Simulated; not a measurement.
System: Mo₃W, space group P4/mmm (No. 123) (cell built by us, not taken from a database).

Input of the run:
```
crystal:
  lattice:
    - [4.4792377546, 0.0, 0.0]
    - [0.0, 4.4792377546, 0.0]
    - [0.0, 0.0, 3.166688527]
  atoms:
    - { symbol: Mo, position: [0.0, 0.5, 0.0] }
    - { symbol: Mo, position: [0.0, 0.0, 0.5] }
    - { symbol: Mo, position: [0.5, 0.0, 0.0] }
    - { symbol: W, position: [0.5, 0.5, 0.5] }
basis:
  ecutwfc: 420
kpoints:
  mp_grid: { grid: [10, 10, 14] }
hamiltonian:
  xc: pbe
scf:
  occupations: { method: fermi_dirac, width: 0.15 }
output:
  eigenvalues: true
phonons:
  method: dfpt
  eigenvectors: true
```

Run as:
```bash
dft run input.yaml --threads 1 --pin off --max-ram 2560MiB --backend cpu --events-out ev --progress --plain --runs-dir out
```

Computed with an electronic-structure code: harmonic phonon frequencies at the zone centre with atoms at rest in the given cell, without the long-range term of polar modes, the three translations left out, imaginary frequencies are negative; plane waves with PAW datasets, Γ-centred k mesh. Level: PBE, no spin polarisation.

| setting | value |
| --- | --- |
| wave cutoff | 420 eV |
| k mesh | 10×10×14 |
| occupations | Fermi–Dirac |
| smearing width | 0.15 eV |
| pressure | 0 GPa |
| phonon method | linear response |

What does the calculation give for the zone-centre optical phonon frequencies (the three acoustic modes are left out)?

No frequency is imaginary, so the structure is stable to these displacements (zone-boundary modes weren't tested here). The highest mode lies at 253.6 cm⁻¹. The optical modes lie at 127.7, 153.1, 161.2 (×2), 174.7, 189.6 (×2), 253.6 (×2) cm⁻¹.

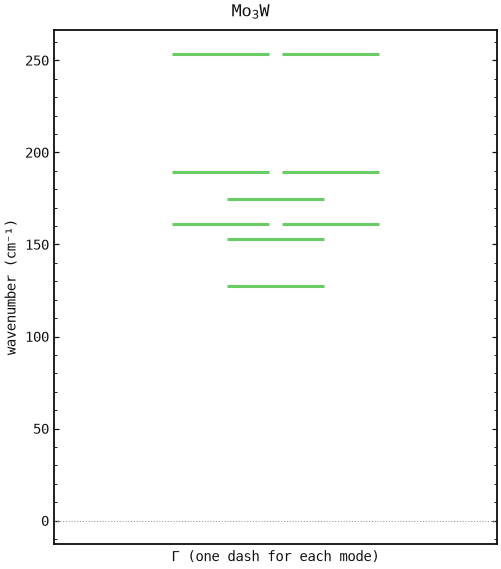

Caveats: metal sensitive to the k mesh.

The PBE phonon run behind this took 6.5 min (wall time) on one thread of Intel Xeon 6975P-C (Granite Rapids), with a peak memory of 1.7 GiB. The host was shared, and the program was a development build.
